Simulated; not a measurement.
```
Mg Pd C N
1.0
     6.08580    0.00000    0.00000
     0.00000    6.08580    0.00000
     0.00000    0.00000    6.08580
Mg Pd C N
1 1 4 4
Direct
  0.50000 0.50000 0.50000
  0.00000 0.00000 0.00000
  0.19493 0.19493 0.19493
  0.19493 0.80507 0.80507
  0.80507 0.19493 0.80507
  0.80507 0.80507 0.19493
  0.30582 0.30582 0.30582
  0.30582 0.69418 0.69418
  0.69418 0.30582 0.69418
  0.69418 0.69418 0.30582
```

Space group P-43m; a structure generated by program, which may or may not match a known phase; spin-polarised.

The calculation used an electronic-structure code, DFT PBE, scalar-relativistic, plane waves, PAW.

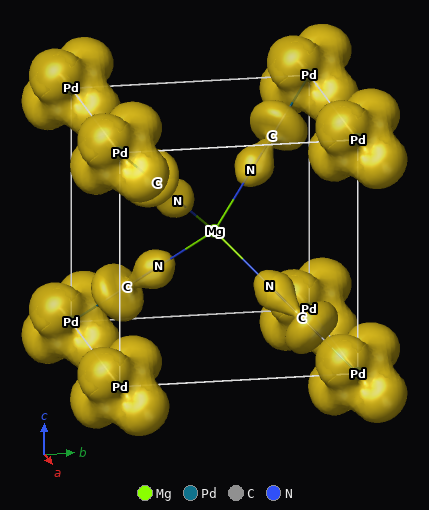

MgPdC$_{4}$N$_{4}$. Isosurfaces of the magnetisation density (up minus down) at +0.03 (yellow) and −0.03 e/Å³ (cyan), seen slightly off an axis. Sticks mark near contacts.

The density is the valence pseudo-density of a PAW calculation; it isn't the true density close to the nuclei.

Q: Where is the spin, and how is it ordered?

A: The largest spin moments sit on Pd: +0.8 μB in one cell of 10 atoms: parallel main moments, as the calculation's own cell holds one site of this kind. The cell of the calculation (10 atoms) carries 2.0 μB of net spin moment. Only one sign reaches the isovalue.

The PBE cell relaxation behind this (10 atoms in its input) took 2.5 min (wall time) on one thread of Intel Xeon Platinum 8375C (Ice Lake), with a peak memory of 0.65 GiB. Command: `dft run input.yaml --threads 1 --pin off --max-ram 2560MiB --backend cpu --events-out ev --progress --plain --runs-dir out`. The host was shared with other jobs. The program was a development build.
